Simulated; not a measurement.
# What other settings do to the phonons of TiSn (model cell, started as rocksalt type)

Which inputs matter for the phonons of TiSn (model cell, started as rocksalt type), and which break the run?

Program: an electronic-structure code. Level of theory: DFT PBE, scalar-relativistic, plane waves, PAW. Results are calculated unless marked as measured.

The structure was built from a prototype and need not be the compound's stable phase.

## (1) Starting point

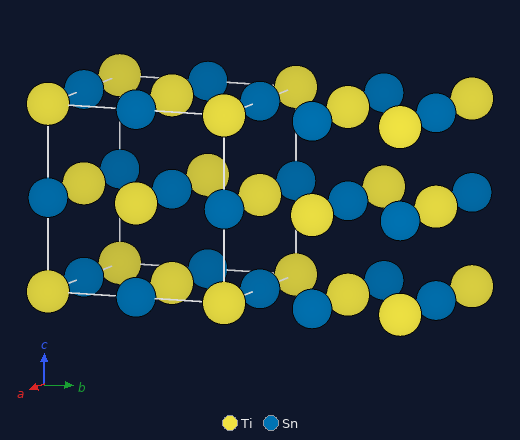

The cell as given, slightly off an axis (titanium yellow, tin blue). 1×2×1 cells are drawn. This picture shows the conventional cell, with its axes. Some periodic images of atoms are drawn too.

## (2) Phonons on a q mesh

The cell comes from relaxations at this level that are not shown. Stability and thermal properties need the whole zone. Linear response on a 4×4×4 q mesh gives force constants as far as a supercell of that size would.

File input.yaml:

```yaml
crystal:
  lattice:
    - [0.0, 2.8005900653, 2.8005900653]
    - [2.8005900653, 0.0, 2.8005900653]
    - [2.8005900653, 2.8005900653, 0.0]
  atoms:
    - { symbol: Ti, position: [0.0, 0.0, 0.0] }
    - { symbol: Sn, position: [0.5, 0.5, 0.5] }
kpoints:
  mp_grid: { grid: [12, 12, 12] }
hamiltonian:
  xc: pbe
scf:
  occupations: { method: methfessel_paxton, width: 0.15 }
output:
  eigenvalues: true
phonons:
  method: dfpt
  qmesh: [4, 4, 4]
  temperatures: { t_max: 1000, t_step: 50 }
  qpath:
    path:
      - [[0.0, 0.0, 0.0], [0.5, 0.0, 0.5], [0.625, 0.25, 0.625]]
      - [[0.375, 0.375, 0.75], [0.0, 0.0, 0.0], [0.5, 0.5, 0.5], [0.5, 0.25, 0.75], [0.5, 0.0, 0.5]]
    npoints: 10
```

Started as:

```
$ dft run input.yaml --threads 4 --pin off --max-ram 7168MiB --backend cpu --events-out ev --progress --plain --runs-dir out
```

Numbers of over 12 decimals in the logs are rounded to 6 here.

The log of the run:

```text
Engine: dft, aarch64-unknown-linux-gnu
Pseudopotentials: kind: paw
Pseudopotential: Ti, paw, valence charge 12, recommended cutoff 420 eV (normal), Ti.paw
Pseudopotential: Sn, paw, valence charge 14, recommended cutoff 420 eV (normal), Sn.paw
Functional definition: PBE
  parameter kappa = 0.804
  parameter beta = 0.066725
  exchange = pbe_x(kappa = kappa, mu = beta*pi^2/3)
  correlation = pbe_c(beta = beta)
Crystal: 2 atoms, lattice volume = 43.932 Å³
Basis set: ecut = 420 eV, 869 PW (Γ), exchange–correlation on 54×54×54 points (8 copies of the dense FFT grid, shifted against one another)
Bands: 17, of which v1, the nominal top of the filled ones, is band 13 counted from 1 (12 counted from 0)
Symmetry: 48 space group operations
k-points: 72 of 1728
Non-local potential: Ti, projectors of the file, l = 0: 3, l = 1: 2, l = 2: 3, l = 3: 1
Non-local potential: Sn, projectors of the file, l = 0: 2, l = 1: 2, l = 2: 2, l = 3: 2
PAW form: soft (Blöchl's): semilocal exchange-correlation on the pseudo side does not see the compensation charge
PAW one-centre angular grid: Ti, 590 points (default); XC on 64 Gauss nodes
PAW one-centre angular grid: Sn, 590 points (default); XC on 64 Gauss nodes
Initial density: superposition of atomic densities (neutral atoms: chi_scale 0, normalization atom), corrected by the library's trained network
Initial wavefunctions: pseudopotential atomic-orbital guess
Functional: x = pbe(κ = 0.804, μ = 0.219515), c = pbe(β = 0.066725)
SCF iter   1: F=—  HF=-8524.008898 eV  |F-HF|=—  |Δ(HF+E_count)|=         —  Δρ=7.08e-3  dr2=3.09e-2  ethr=1.77e-3  ⟨swp⟩=5.0  Hψ=5958  notcnv=0
preconditioner: auto → Kerker (q_TF=auto, 2.500 Å⁻¹)  [metal: Δε(μ)=0.012 eV  Ē_g=14.667 eV  σ=0.150 eV  W_gap=0.07  n_scr=14 (ndim 8)  ℏωp=23.8 eV  f_vac=0.000  D(μ)=0.81/eV (n_scr^D=0)]
SCF iter   2: F=—  HF=-8524.005561 eV  |F-HF|=—  |Δ(HF+E_count)|=   3.34e-3  S|Δr|=    0.00e0  Δρ=3.69e-3  dr2=8.24e-3  ethr=1.19e-4  ⟨swp⟩=1.2  Hψ=1816  notcnv=0
SCF iter   3: F=—  HF=-8524.004537 eV  |F-HF|=—  |Δ(HF+E_count)|=   1.02e-3  S|Δr|=    0.00e0  Δρ=5.68e-4  dr2=1.93e-4  ethr=3.17e-5  ⟨swp⟩=2.0  Hψ=1389  notcnv=0
SCF iter   4: F=—  HF=-8524.004522 eV  |F-HF|=—  |Δ(HF+E_count)|=   1.55e-5  S|Δr|=    0.00e0  Δρ=1.09e-4  dr2=4.98e-6  ethr=7.40e-7  ⟨swp⟩=2.1  Hψ=1550  notcnv=0
SCF iter   5: F=—  HF=-8524.004519 eV  |F-HF|=—  |Δ(HF+E_count)|=   2.07e-6  S|Δr|=    0.00e0  Δρ=3.06e-5  dr2=6.83e-7  ethr=1.91e-8  ⟨swp⟩=2.0  Hψ=1853  notcnv=0
SCF iter   6: F=—  HF=-8524.004520 eV  |F-HF|=—  |Δ(HF+E_count)|=   7.16e-7  S|Δr|=    0.00e0  Δρ=1.22e-5  dr2=5.32e-8  ethr=2.63e-9  ⟨swp⟩=2.0  Hψ=1855  notcnv=0
SCF iter   7: F=—  HF=-8524.004520 eV  |F-HF|=—  |Δ(HF+E_count)|=  4.97e-10  S|Δr|=    0.00e0  Δρ=2.59e-6  dr2=4.38e-9  ethr=2.05e-10  ⟨swp⟩=2.0  Hψ=1469  notcnv=0
SCF iter   8: F=—  HF=-8524.004520 eV  |F-HF|=—  |Δ(HF+E_count)|=  1.22e-10  S|Δr|=    0.00e0  Δρ=5.68e-7  dr2=2.04e-10  ethr=1.69e-11  ⟨swp⟩=2.0  Hψ=1375  notcnv=0
SCF iter   9: F=-8524.004520 eV  HF=-8524.004520 eV  |F-HF|=5.46e-12  |Δ(HF+E_count)|=  3.82e-11  S|Δr|=    0.00e0  Δρ=1.15e-7  dr2=4.99e-12  ethr=1.00e-12  ⟨swp⟩=4.7  Hψ=5165  notcnv=0
SCF 1 converged in 9 iterations: F = -8524.004520 eV  dr2 = 4.99e-12
  greatest PAW one-centre occupation: 0.999 electrons in one spin orbital (limit 2), on the Ti atom at site 0 (counted from 0), in its partial waves of l = 0
Initial density: read from a saved state, or passed on in memory by an earlier SCF of this step, an earlier step, the calling program or the single point that the run made first
iter 1 solved again at ethr=1.54e-8 eV; its pass at ethr=3.10e-3 eV (dr2=4.00e-6 eV) is discarded
SCF iter   1: F=—  HF=-8524.004519 eV  |F-HF|=—  |Δ(HF+E_count)|=         —  Δρ=1.52e-7  dr2=1.02e-11  ethr=1.54e-8  ⟨swp⟩=3.8  Hψ=9061  notcnv=0
eigensolver tolerance schedule: the retry pair's looser diagonalisation over-reported the residual by 392810.57 of it (diagonalisation noise at an unbounded share of the residual, at the tolerance the schedule requests for it); recorded, not acted on — ethr = c·dr2/N_el stays at c = 1.0e-1
preconditioner: auto → Kerker (q_TF=auto, 2.500 Å⁻¹)  [metal: Δε(μ)=0.034 eV  Ē_g=14.556 eV  σ=0.150 eV  W_gap=0.19  n_scr=14 (ndim 8)  ℏωp=23.8 eV  f_vac=0.000  D(μ)=0.79/eV (n_scr^D=0)]
SCF iter   2: F=—  HF=-8524.004520 eV  |F-HF|=—  |Δ(HF+E_count)|=   7.99e-7  S|Δr|=    0.00e0  Δρ=1.31e-7  dr2=6.66e-12  ethr=1.00e-12  ⟨swp⟩=2.6  Hψ=5120  notcnv=0
SCF iter   3: F=-8524.004520 eV  HF=-8524.004520 eV  |F-HF|=0.00e0  |Δ(HF+E_count)|=  5.46e-12  S|Δr|=    0.00e0  Δρ=9.68e-8  dr2=3.68e-12  ethr=1.00e-12  ⟨swp⟩=1.0  Hψ=2736  notcnv=0
SCF 2 converged in 3 iterations: F = -8524.004520 eV  dr2 = 3.68e-12
phonons: the bands overlap, so this run is a metal and interpolates without the dipole-dipole term. If the crystal is really an insulator or semiconductor, its LO-TO splitting is missing
NSCF: frozen V_eff on 72 k-points
NSCF: frozen V_eff on 163 k-points
DFPT response loops at q = (0, 0, 0) (fractional): preconditioner auto → Kerker (q_TF=auto, 2.500 Å⁻¹) (partly filled bands, converged f_vac=0.000); β = 1.00, the filter's whole step (`scf.mixing.beta` (0.50) is not read by the response loops under this deck's `scf.mixing.preconditioner`; to damp them name `kerker` or `kerker_dos`, under which they read `scf.mixing.beta`, and type it under 1.00, their step now; both keys bind the ground state too); Broyden in place of MSR1
NSCF: frozen V_eff on 1872 k-points
DFPT response loops at q = (0, 0, 0.25) (fractional): mixed as the last ones told, above
NSCF: frozen V_eff on 952 k-points
DFPT response loops at q = (0, 0, -0.5) (fractional): mixed as the last ones told, above
NSCF: frozen V_eff on 1020 k-points
DFPT response loops at q = (0, 0.25, 0.25) (fractional): mixed as the last ones told, above
NSCF: frozen V_eff on 3456 k-points
DFPT response loops at q = (0, 0.25, -0.5) (fractional): mixed as the last ones told, above
NSCF: frozen V_eff on 1872 k-points
DFPT response loops at q = (0, 0.25, -0.25) (fractional): mixed as the last ones told, above
NSCF: frozen V_eff on 560 k-points
DFPT response loops at q = (0, -0.5, -0.5) (fractional): mixed as the last ones told, above
NSCF: frozen V_eff on 1020 k-points
DFPT response loops at q = (0.25, -0.5, -0.25) (fractional): mixed as the last ones told, above
SCF converged after 9 iterations
Stability not checked: this state was not tested for a lower state beside it, because cold or Methfessel-Paxton smearing, or corrected tetrahedra, fill the levels in a way that the test cannot read (fill_not_monotonic; see scf.lower_state_search)
Free energy (F): -8524.004520 eV
Harris-Foulkes:  -8524.004520 eV  (|F-HF|=5.46e-12)
Internal energy: -8524.005485 eV  (E = F + TS)
E sigma→0 (E₀):  -8524.004761 eV
Entropy (-TS):   0.000965 eV (0.482 meV/atom)
Fermi energy:    11.864670 eV
--- Per-component energies (eV) ---
  E_band       = -242.344478
  E_kinetic    = 459.968141
  E_local      = -1710.189696  (includes V_loc(G=0)·N_el)
  E_nonlocal   = -22.471320
  E_hartree    = 888.801841
  E_xc         = -479.812862
  E_vxc        = -217.944053  (∫ρ·V_xc dr)
  E_paw        = -5185.879777  (= ΣΔE_a)
  E_vpaw       = -529.311342  (= ΣTr[D̂ρ^β])
  E_aug_tail   = 0.000113  (compensation charges beyond the density's cutoff)
  E_ewald      = -2474.421926
  E_smearing   = 0.000965  (= −TS)
  E_closure    = 0.000000  (closes the sum)
  Σ components = -8524.004520   (vs F -8524.004520, Δ=0.00e0)
--- Band table (eV; the first three rows and the last of 72) ---
  k-point 0: bands = [... 9 lower, 2.1748, 11.9576, 11.9576, 11.9576, 12.2997, 12.2997, 15.1870, 15.1870]
  k-point 1: bands = [... 9 lower, 2.2773, 11.7727, 11.9228, 11.9228, 12.1732, 12.1732, 14.7530, 15.4408]
  k-point 2: bands = [... 9 lower, 2.5809, 11.1497, 11.5643, 11.5643, 12.2117, 12.2117, 14.0228, 16.0191]
  k-point 71: bands = [... 9 lower, 5.2204, 9.2437, 9.2437, 9.9389, 13.1094, 13.1094, 13.1492, 13.3648]
--- Phonons (Γ-DFPT): 2 representative perturbations + reference (Σ response iterations 6) ---
  ASR residual: 3.163e-5 → 0.000e0 eV/Å²; symmetrization residual: 3.976e-6 eV/Å²
  ASR residual per site (eV/Å²): 3.16e-5 1.23e-6
  Γ frequencies (cm⁻¹): 0.00 0.00 0.00 241.40 241.40 241.40
--- Phonons (arbitrary-q DFPT): 8 irreducible q on the 4×4×4 mesh ---
  q = [0.0000, 0.0000, 0.0000] (star 1, of the zone-centre solve; hermiticity 1.09e-6, symmetrization 1.99e-12): -0.00 0.00 0.00 241.40 241.40 241.40
  q = [0.0000, 0.0000, 0.2500] (star 8, 2 solved perturbations on 936 of 1728 k-point pairs; hermiticity 1.17e-6, symmetrization 1.96e-12): 77.50 77.50 96.47 218.00 218.00 228.07
  q = [0.0000, 0.0000, -0.5000] (star 4, 2 solved perturbations on 476 of 1728 k-point pairs; hermiticity 9.89e-14, symmetrization 5.62e-13): 135.54 135.54 149.96 180.50 180.50 223.29
  q = [0.0000, 0.2500, 0.2500] (star 6, 4 solved perturbations in 1608 linear systems a pass and spin channel, the states on 510 of 1728 k-point pairs; hermiticity 2.69e-6, symmetrization 2.88e-13): 32.78 32.78 135.41 194.19 233.00 233.00
  q = [0.0000, 0.2500, -0.5000] (star 24, 4 solved perturbations in 5328 linear systems a pass and spin channel, the states on 1728 of 1728 k-point pairs; hermiticity 1.58e-6, symmetrization 4.12e-13): 98.05 99.03 99.24 210.35 216.13 229.52
  q = [0.0000, 0.2500, -0.2500] (star 12, 4 solved perturbations in 2892 linear systems a pass and spin channel, the states on 936 of 1728 k-point pairs; hermiticity 9.63e-7, symmetrization 2.12e-12): 35.02 132.78 146.08 187.25 207.98 233.26
  q = [0.0000, -0.5000, -0.5000] (star 3, 4 solved perturbations in 886 linear systems a pass and spin channel, the states on 280 of 1728 k-point pairs; hermiticity 9.32e-7, symmetrization 5.24e-13): -11.35 53.88 53.88 222.76 222.76 228.99
  q = [0.2500, -0.5000, -0.2500] (star 6, 4 solved perturbations in 1544 linear systems a pass and spin channel, the states on 510 of 1728 k-point pairs; hermiticity 2.74e-8, symmetrization 7.80e-12): 46.09 46.09 142.69 198.95 227.96 227.96
  sum rule: each row above includes the acoustic sum rule's correction from the zone centre's row sums; it moved no ω² by more than (0.42 cm⁻¹)²
  mesh force constants: q→R imaginary residual 5.97e-18; ASR residual 3.163e-5 → 0.000e0 eV/Å²; symmetrization residual 3.553e-15 eV/Å²
  interpolated dispersion: 62 rows × 6 modes
  density of states and harmonic sums: on the 20×20×20 q-mesh, interpolated from the force constants of a 4×4×4 supercell (no non-analytic term)
  largest difference from the sums on the solved wave vectors: F 2.31e-2 eV, S 3.12e-5 and C_V 8.01e-6 eV/K
  zero-point energy: 0.057417 eV/cell   skipped modes (ω ≤ 0): 4, of them read as no rigid motion or as one in doubt: 1 (3.750e-4 modes/cell left out, lowest -11.35 cm⁻¹)   left out of the sums: 1.25e-4 of the cell's modes: C_V's classical limit lies that fraction below 3 k_B per atom; for a crystal, a wire or a layer, F and S can be off by more, and a phonons.interpolated_qmesh denser along its periods is the remedy for the sampling
```

Wall time 5.8 min (4 threads of Arm Neoverse V2, shared host); peak memory 3.2 GiB.

Reading the cycles: dr2 is the Hartree energy of the density residual (eV), the measure of convergence; HF is the Harris–Foulkes estimate of the energy, which meets the free energy F at convergence.

Numbers from this step:

```yaml
volume_per_atom: 21.97 Å³
gap_on_the_k_mesh: 0 eV
sum_rule_residual_before_enforcement: 3.16e-5 eV/Å²
lowest_frequency_on_the_path: -11.35 cm⁻¹
point_group: m-3m
highest_frequency_on_the_path_or_at_a_solved_wavevector: 241.4 cm⁻¹
highest_optical_mode_at_the_zone_centre_no_lo_to_term: 241.4 cm⁻¹
lowest_optical_zone_centre_mode: 241.4 cm⁻¹
lowest_mode_on_the_q_mesh_acoustic_modes_at_gamma_apart: -11.35 cm⁻¹
```

Frequencies (cm⁻¹) solved at each irreducible wavevector; negative means imaginary. Frequencies by wavevector, by row:

```csv
q in reciprocal lattice units,star,mode 1,mode 2,mode 3,mode 4,mode 5,mode 6
0 0 0,1,0,0,0,241.4,241.4,241.4
0 0 0.25,8,77.5,77.5,96.5,218,218,228.1
0 0 -0.5,4,135.5,135.5,150,180.5,180.5,223.3
0 0.25 0.25,6,32.8,32.8,135.4,194.2,233,233
0 0.25 -0.5,24,98,99,99.2,210.3,216.1,229.5
0 0.25 -0.25,12,35,132.8,146.1,187.2,208,233.3
0 -0.5 -0.5,3,-11.3,53.9,53.9,222.8,222.8,229
0.25 -0.5 -0.25,6,46.1,46.1,142.7,198.9,228,228
```

Symmetry leaves 8 wavevectors to solve. The lowest mode among them, the acoustic zeros apart, lies at q = (0, -0.5, -0.5) and is imaginary, 11.3i cm⁻¹, so the energy falls along it.

## (3) Test: Methfessel-Paxton smearing 0.05 eV

The change under test: Methfessel-Paxton smearing 0.05 eV. Smearing changes how the states near the Fermi level or the gap screen a displacement. Against the base run the input also has a 2×2×2 q mesh.

Changes to input.yaml since step 2:

```diff
@@ -13,3 +13,3 @@
 scf:
-  occupations: { method: methfessel_paxton, width: 0.15 }
+  occupations: { method: methfessel_paxton, width: 0.05 }
 output:
@@ -18,3 +18,3 @@
   method: dfpt
-  qmesh: [4, 4, 4]
+  qmesh: [2, 2, 2]
   temperatures: { t_max: 1000, t_step: 50 }
```

The log of the run:

```text
[...]
Crystal: 2 atoms, lattice volume = 43.932 Å³
Basis set: ecut = 420 eV, 869 PW (Γ), exchange–correlation on 54×54×54 points (8 copies of the dense FFT grid, shifted against one another)
Bands: 17, of which v1, the nominal top of the filled ones, is band 13 counted from 1 (12 counted from 0)
Symmetry: 48 space group operations
k-points: 72 of 1728
[...]
SCF iter   1: F=—  HF=-8524.008895 eV  |F-HF|=—  |Δ(HF+E_count)|=         —  Δρ=7.12e-3  dr2=3.09e-2  ethr=1.77e-3  ⟨swp⟩=5.8  Hψ=6300  notcnv=0
[...]
SCF iter   9: F=-8524.004656 eV  HF=-8524.004656 eV  |F-HF|=3.64e-12  |Δ(HF+E_count)|=  4.00e-11  S|Δr|=    0.00e0  Δρ=1.15e-7  dr2=4.77e-12  ethr=1.00e-12  ⟨swp⟩=4.6  Hψ=5123  notcnv=0
SCF 1 converged in 9 iterations: F = -8524.004656 eV  dr2 = 4.77e-12
[...]
SCF iter   3: F=-8524.004656 eV  HF=-8524.004656 eV  |F-HF|=0.00e0  |Δ(HF+E_count)|=    0.00e0  S|Δr|=    0.00e0  Δρ=1.12e-7  dr2=5.01e-12  ethr=1.00e-12  ⟨swp⟩=1.0  Hψ=2736  notcnv=0
SCF 2 converged in 3 iterations: F = -8524.004656 eV  dr2 = 5.01e-12
[...]
NSCF: frozen V_eff on 72 k-points
[...]
SCF converged after 9 iterations
[...]
Free energy (F): -8524.004656 eV
[...]
Internal energy: -8524.004456 eV  (E = F + TS)
E sigma→0 (E₀):  -8524.004606 eV
Entropy (-TS):   -0.000200 eV (-0.100 meV/atom)
Fermi energy:    11.890052 eV
[...]
--- Band table (eV; the first three rows and the last of 72) ---
  k-point 0: bands = [... 9 lower, 2.1747, 11.9592, 11.9592, 11.9592, 12.3015, 12.3015, 15.1868, 15.1868]
  k-point 1: bands = [... 9 lower, 2.2771, 11.7742, 11.9244, 11.9244, 12.1750, 12.1750, 14.7530, 15.4408]
  k-point 2: bands = [... 9 lower, 2.5807, 11.1506, 11.5657, 11.5657, 12.2135, 12.2135, 14.0235, 16.0194]
  k-point 71: bands = [... 9 lower, 5.2202, 9.2438, 9.2438, 9.9394, 13.1111, 13.1111, 13.1514, 13.3663]
[...]
ASR residual: 3.176e-5 → 0.000e0 eV/Å²; symmetrization residual: 8.907e-6 eV/Å²
  ASR residual per site (eV/Å²): 3.18e-5 1.79e-6
  Γ frequencies (cm⁻¹): 0.00 0.00 0.00 239.76 239.76 239.76
--- Phonons (arbitrary-q DFPT): 3 irreducible q on the 2×2×2 mesh ---
[...]
interpolated dispersion: 62 rows × 6 modes
[...]
```

Wall time 51 s (4 threads); peak memory 1.2 GiB; 3.3 min of CPU time.

Numbers from this step:

| Item | Value |
| --- | --- |
| sum-rule residual before enforcement | 3.18e-5 eV/Å² |
| lowest frequency on the path | -23.21 cm⁻¹ |
| highest frequency on the path or at a solved wavevector | 239.8 cm⁻¹ |
| highest optical mode at the zone centre (no LO-TO term) | 239.8 cm⁻¹ |
| lowest optical zone-centre mode | 239.8 cm⁻¹ |
| lowest mode on the q mesh (acoustic modes at Γ apart) | -23.21 cm⁻¹ |

Frequencies (cm⁻¹) solved at each irreducible wavevector; negative means imaginary. Frequencies by wavevector, by row:

```csv
q in reciprocal lattice units,star,mode 1,mode 2,mode 3,mode 4,mode 5,mode 6
0 0 0,1,0,0,0,239.8,239.8,239.8
0 0 -0.5,4,135.5,135.5,150,180.5,180.5,223.3
0 -0.5 -0.5,3,-23.2,48.2,48.2,217.6,217.6,227.6
```

Patterns of degenerate modes are one choice out of their space. The modes at Γ (shares of kinetic energy by element, %):

```csv
mode,frequency (cm⁻¹),symmetry,Ti %,Sn %
1,0.0,acoustic,29,71
2,0.0,acoustic,29,71
3,0.0,acoustic,29,71
4,239.8,T1u,71,29
5,239.8,T1u,71,29
6,239.8,T1u,71,29
```

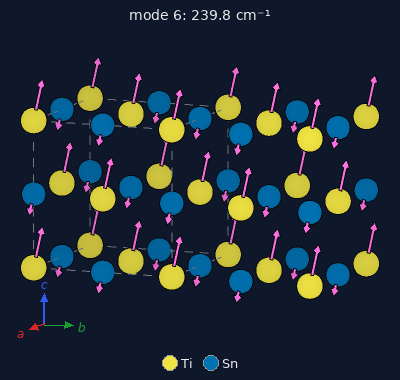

Displacement patterns of mode 6 at Γ; arrows are exaggerated. 1×2×1 conventional cells are drawn. Some periodic images of atoms are drawn too.

With Methfessel-Paxton smearing 0.05 eV the modes at Γ move by up to 1.6 cm⁻¹.

(Continued in part 2 of 2.)

[Logs are printed without paths, hosts, clocks, repeated set-up lines and the standing remarks that a program may print on its own settings, such as how far it seeks lower states.]

[Hosts, paths, dates, database ids (printed as entryN), source tags and the programs' standing remarks are cut or masked in the printed files.]
